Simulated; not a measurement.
**How methods differ on SiH3 (silyl radical)**

SiH3 has 4 atoms, charge 0, and is taken as a doublet. SMILES: `[SiH3]`. The coordinates come from a PBE0-D4/def2-TZVP relaxation.

```xyz
4

Si    0.2938   -0.0269   -0.1640
H     0.5592    0.6653    1.1239
H    -0.2240   -1.4017    0.0601
H    -0.6289    0.7632   -1.0200
```

Each level gives the energy change with the Si1–H2 bond stretched from 1.486 to 1.858 Å (eV). The values are calculated.

| level | kind | program | value (eV) | CPU time (all runs) |
| --- | --- | --- | --- | --- |
| UHF/6-31G* (spherical functions) | Hartree–Fock | unnamed code | 0.88 | 0.33 s |
| USVWN5/6-31G* (spherical functions) | LDA | unnamed code | 0.66 | 1.6 s |
| UPBE/6-31G* (spherical functions) | GGA | unnamed code | 0.66 | 2.8 s |
| U-r2SCAN0/6-31G* (spherical functions) | hybrid meta-GGA | unnamed code | 0.79 | 7.4 s |
| UPBE0/6-31G* (spherical functions) | global hybrid | unnamed code | 0.75 | 3.5 s |
| U-wB97M-V/6-31G* (spherical functions) | range-separated hybrid | unnamed code | 0.78 | 35 s |
| UB2PLYP/6-31G* (spherical functions) | double hybrid | unnamed code | 0.77 | 3.7 s |
| RPA@PBE/6-31G* (spherical functions) | RPA | unnamed code | 0.68 | 3.1 s |
| UMP2/6-31G* (spherical functions) | perturbation theory | unnamed code | 0.81 | 0.35 s |
| FCI/3-21G | exact in the basis | unnamed code | 0.58 | 2.7 s |

The first shape isn't each level's own minimum. The values span 0.58 to 0.88 eV. High-level rows in very small sets aren't better than simpler rows in larger ones. Times are those of the runs behind each value, whatever else they computed, on shared processors: orders of magnitude only.

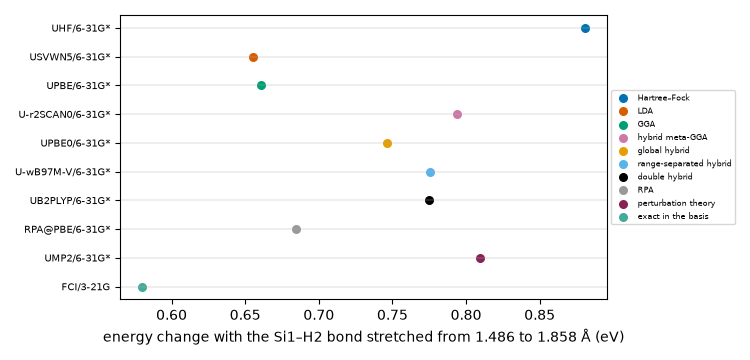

The values of the table, level by level.

Hardware used for the timed run behind this: one thread of Arm Neoverse V1. The host was shared with other jobs. The program was a development build.
